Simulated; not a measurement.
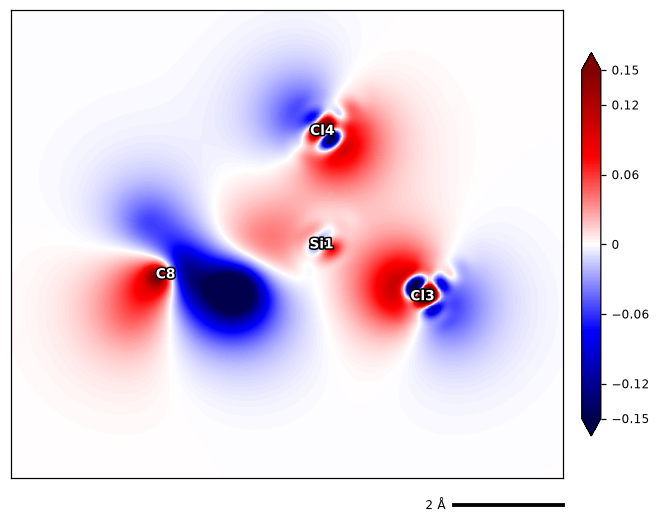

The picture shows: CH6Cl2OSi. The HOMO on the plane of atoms Cl3, Si1 and Cl4 (values in Å⁻³ᐟ²; the overall sign is arbitrary).

A transition-state structure; geometry: PBE0-D4/def2-TZVP.

These are results of RKS PBE0-D4/def2-TZVPP, not measurements.

Input file:

```
crystal:
  periodic: [false, false, false]
  atoms:
    - {symbol: Si, position_ang: [0.104504, -1.009996, -0.725750]}
    - {symbol: H, position_ang: [1.325008, -1.379380, 0.385216]}
    - {symbol: Cl, position_ang: [1.295621, -1.834570, -2.200269]}
    - {symbol: Cl, position_ang: [-1.172774, -2.294317, 0.270276]}
    - {symbol: H, position_ang: [-0.867728, -0.301974, -1.594004]}
    - {symbol: H, position_ang: [1.107852, -0.358517, 0.707219]}
    - {symbol: O, position_ang: [0.498607, 0.481707, 0.197884]}
    - {symbol: C, position_ang: [-0.403529, 1.485570, 0.661235]}
    - {symbol: H, position_ang: [-1.124511, 1.682217, -0.133449]}
    - {symbol: H, position_ang: [-0.927118, 1.140037, 1.553472]}
    - {symbol: H, position_ang: [0.163969, 2.389223, 0.878070]}
basis:
  gaussian: {orbitals: def2-TZVPP}
hamiltonian: {xc: pbe0, dispersion: d4}
output: {orbitals: {seedname: orbitals}}
```

Run with:

```sh
dft run in.yaml --threads 8 --pin off --events-out ev --progress --plain --max-ram 19148MiB
```

Q: Where does this orbital lie, and at what energy?

A: Its weight (Hirshfeld) is mainly on Cl3 (about 30 %), Cl4 (about 20 %), H2 (about 15 %), O7 (about 10 %) and Si1 (about 10 %). Its energy is −8.06 eV.

Time and hardware: the PBE0-D4/def2-TZVPP run behind this (11 atoms in its input) took 1.7 s on 8 threads of Intel Xeon 6975P-C. The host was shared, and the program was a development build.
